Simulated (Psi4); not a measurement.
**M06-2X/cc-pVDZ (density fitting with def2-universal-jkfit, sweep point 3) run of C2H3F (SMILES C=CF)**

Aim: the vertical ionisation energy of C2H3F at M06-2X/cc-pVDZ (density fitting with def2-universal-jkfit, sweep point 3), from 2 runs. 

Program for the calculation: Psi4 1.11.

6 further runs of the same task are left out: 4 that didn't finish, 2 set aside as unsound or not needed.

### 1 The molecule

The species is C2H3F (6 atoms), meant as a singlet with charge 0. As SMILES, `C=CF`. The coordinates come from a PBE0-D4/def2-TZVP relaxation.

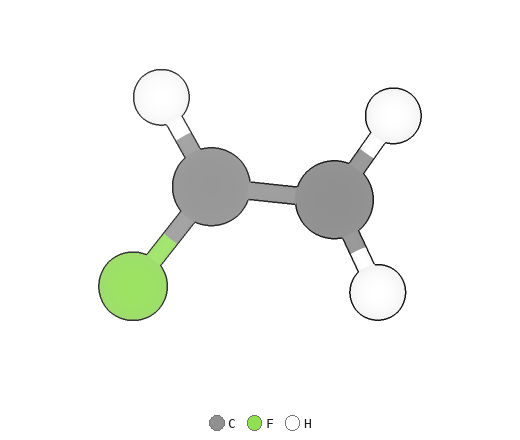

The structure, seen from a chosen angle (carbon grey, fluorine green, hydrogen white).

### 2 The energy at M06-2X/cc-pVDZ (density fitting with def2-universal-jkfit, sweep point 3)

File input.inp:

```
memory 1600 MB

molecule geom {
  0 1
  C     -1.01327115     0.14437508    -0.83677073
  C      0.92596580    -0.03080254     0.71167086
  F      1.82585338    -2.25330943     1.50327713
  H     -1.97268510    -1.51801700    -1.54315035
  H     -1.66333693     1.99196031    -1.41672768
  H      1.97684250     1.54466213     1.49420645
  units au
  symmetry c1
}

set basis cc-pVDZ
set puream true
set scf_type df
set dft_radial_points 99
set dft_spherical_points 590
set df_basis_scf def2-universal-jkfit

energy("m06-2x")
```

Launch:

```
$ psi4 input.inp input.out -n 1
```

input.out:

```text
[...]
  Running in c1 symmetry.
[...]
  Nuclear repulsion =   67.793297876399720
[...]
  Multiplicity = 1
[...]
  Nalpha       = 12
  Nbeta        = 12
[...]
    Number of basis functions: 57
[...]
   @DF-RKS iter   1:  -177.65069637127957   -3.87829e-01   7.97556e-03 DIIS/ADIIS
[...]
   @DF-RKS iter   8:  -177.76004036353453   -6.88622e-08   7.94450e-07 DIIS
[...]
    Orbital Energies [Eh]
    ---------------------
    Doubly Occupied:
       1A    -25.260389     2A    -10.631338     3A    -10.547583
       4A     -1.365261     5A     -0.869940     6A     -0.694735
       7A     -0.610016     8A     -0.558130     9A     -0.550969
      10A     -0.475049    11A     -0.444244    12A     -0.324445
[...]
  @DF-RKS Final Energy:  -177.76004036353453
   => Energetics <=
    Nuclear Repulsion Energy =             67.7932978763997198
    One-Electron Energy =                -377.5642413141645193
    Two-Electron Energy =                 142.7625728766549003
    DFT Exchange-Correlation Energy =     -10.7516698024246242
    Empirical Dispersion Energy =           0.0000000000000000
    VV10 Nonlocal Energy =                  0.0000000000000000
    Total Energy =                       -177.7600403635345288
[...]
 Multipole Moments:
 ------------------------------------------------------------------------------------
     Multipole            Electronic (a.u.)      Nuclear  (a.u.)        Total (a.u.)
 ------------------------------------------------------------------------------------
 L = 1.  Multiply by 2.5417464519 to convert [e a0] to [Debye]
 Dipole X            :          2.2818529           -2.4216048           -0.1397519
 Dipole Y            :         -2.4918845            2.9732680            0.4813836
 Dipole Z            :          1.8998170           -2.0273148           -0.1274978
 Magnitude           :                                                    0.5172199
[...]
```

Run time: 13 s. Hardware: 1 thread of Intel Xeon Platinum 8488C (Sapphire Rapids), shared host; peak memory 0.89 GiB.

### 3 The doublet cation, same level

File calc.inp:

```
memory 1.6 GB

molecule molecule1 {
  1 2
  C     -1.01327115     0.14437508    -0.83677073
  C      0.92596580    -0.03080254     0.71167086
  F      1.82585338    -2.25330943     1.50327713
  H     -1.97268510    -1.51801700    -1.54315035
  H     -1.66333693     1.99196031    -1.41672768
  H      1.97684250     1.54466213     1.49420645
  units au
  symmetry c1
}

set {
  basis                cc-pVDZ
  reference            uks
  puream               true
  scf_type             df
  dft_radial_points    99
  dft_spherical_points 590
  df_basis_scf         def2-universal-jkfit
  maxiter              150
}

energy("m06-2x")
print_variables()
```

Launch:

```
$ psi4 -i calc.inp -o calc.out -n 1
```

calc.out:

```text
[...]
  Running in c1 symmetry.
[...]
  Nuclear repulsion =   67.793297876399720
[...]
  Multiplicity = 2
[...]
  Nalpha       = 12
  Nbeta        = 11
[...]
    Number of basis functions: 57
[...]
   @DF-UKS iter   1:  -177.34339778097569   -8.05308e-02   4.36693e-03 ADIIS/DIIS
[...]
   @DF-UKS iter  10:  -177.37827928219633   -6.35555e-09   3.21490e-07 DIIS
[...]
   @S^2 Observed:                7.536641706E-01
[...]
    Orbital Energies [Eh]
    ---------------------
    Alpha Occupied:
       1A    -25.582857     2A    -10.982668     3A    -10.904251
       4A     -1.676613     5A     -1.223758     6A     -1.003280
       7A     -0.919831     8A     -0.876993     9A     -0.866781
      10A     -0.785256    11A     -0.751327    12A     -0.674677
    Alpha Virtual:
      13A     -0.265814    14A     -0.123384    15A     -0.096996
      16A     -0.076424    17A     -0.015528    18A      0.087854
      19A      0.188926    20A      0.219344    21A      0.248257
      22A      0.278803    23A      0.318127    24A      0.326217
      25A      0.435348    26A      0.459429    27A      0.539739
[...]
  @DF-UKS Final Energy:  -177.37827928219633
   => Energetics <=
    Nuclear Repulsion Energy =             67.7932978763997198
    One-Electron Energy =                -369.9392598894013418
    Two-Electron Energy =                 135.3377649215459826
    DFT Exchange-Correlation Energy =     -10.5700821907406812
    Empirical Dispersion Energy =           0.0000000000000000
    VV10 Nonlocal Energy =                  0.0000000000000000
    Total Energy =                       -177.3782792821963312
[...]
 Multipole Moments:
 ------------------------------------------------------------------------------------
     Multipole            Electronic (a.u.)      Nuclear  (a.u.)        Total (a.u.)
 ------------------------------------------------------------------------------------
 L = 1.  Multiply by 2.5417464519 to convert [e a0] to [Debye]
 Dipole X            :          1.5875458           -2.4216048           -0.8340590
 Dipole Y            :         -1.7405401            2.9732680            1.2327280
 Dipole Z            :          1.3219063           -2.0273148           -0.7054085
 Magnitude           :                                                    1.6470804
[...]
```

Wall time 20 s (1 thread of Intel Xeon Platinum 8488C (Sapphire Rapids), shared host); peak memory 0.89 GiB.

### 4 Summary of results

At M06-2X/cc-pVDZ (density fitting with def2-universal-jkfit, sweep point 3):

```
                                          quantity          value
                       singlet C2H3F: total energy  -177.76004 Eh
                      singlet C2H3F: dipole moment         1.31 D
                        singlet C2H3F: HOMO energy       -8.83 eV
                        singlet C2H3F: LUMO energy        1.65 eV
                      singlet C2H3F: HOMO–LUMO gap       10.48 eV
                      doublet cation: total energy  -177.37828 Eh
doublet cation: HOMO energy (highest over α and β)      -18.36 eV
 doublet cation: LUMO energy (lowest over α and β)      -11.79 eV
                              doublet cation: ⟨S²⟩          0.754
vertical ionisation energy (to the doublet cation)      10.388 eV
```

The vertical ionisation energy comes to 10.39 eV (240 kcal/mol). The negative HOMO energy of the first species, 8.83 eV, lies 1.56 eV below that difference.
